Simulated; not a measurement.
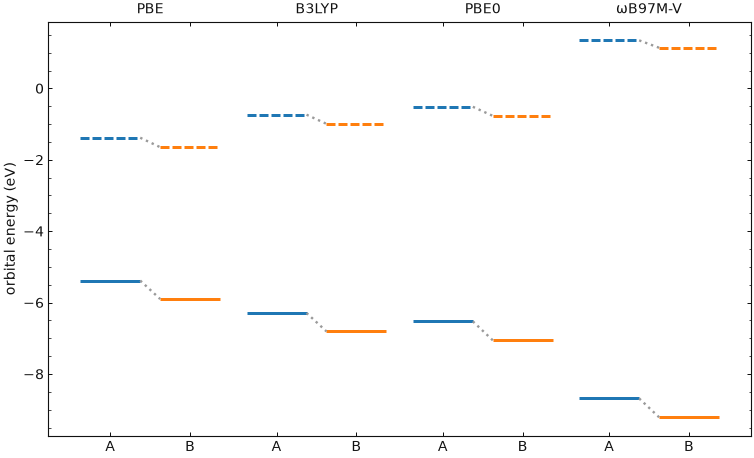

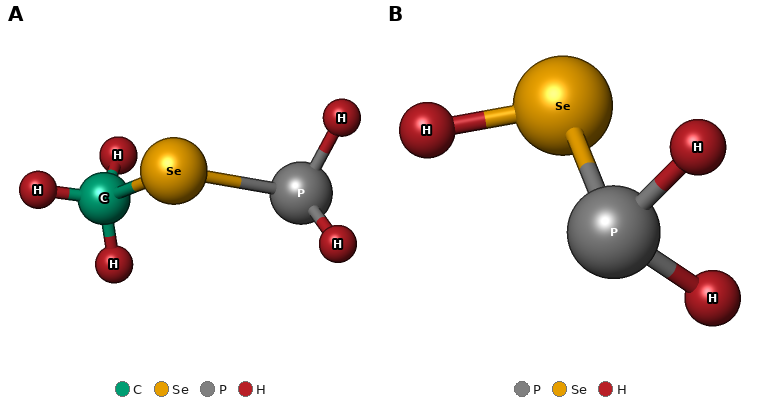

One change: A, CH₅PSe (SMILES C[Se]P), becomes B, PH₃Se (SMILES P[SeH]). CH₃ on Se is replaced by H. HOMO (solid) and LUMO (dashed) computed in def2-TZVPP at PBE0-D4/def2-TZVP geometries, both minima by their frequencies, gas phase. Empty levels above zero depend strongly on the basis.

What does the change do to HOMO and LUMO?

Answer. PBE: the HOMO falls by 0.52 eV, the LUMO falls by 0.27 eV, and the separation goes from 4.00 to 4.25 eV. B3LYP: the HOMO falls by 0.52 eV, the LUMO falls by 0.26 eV, and the separation goes from 5.55 to 5.82 eV. PBE0: the HOMO falls by 0.53 eV, the LUMO falls by 0.25 eV, and the separation goes from 6.01 to 6.29 eV. ωB97M-V: the HOMO falls by 0.53 eV, the LUMO falls by 0.21 eV, and the separation goes from 10.03 to 10.35 eV.

Do the functionals agree on the effect?

Answer. They agree on the direction for both levels; the HOMO shift lies between −0.53 and −0.52 eV and the LUMO shift between −0.27 and −0.21 eV, while the separations themselves differ by up to 6.1 eV between functionals.
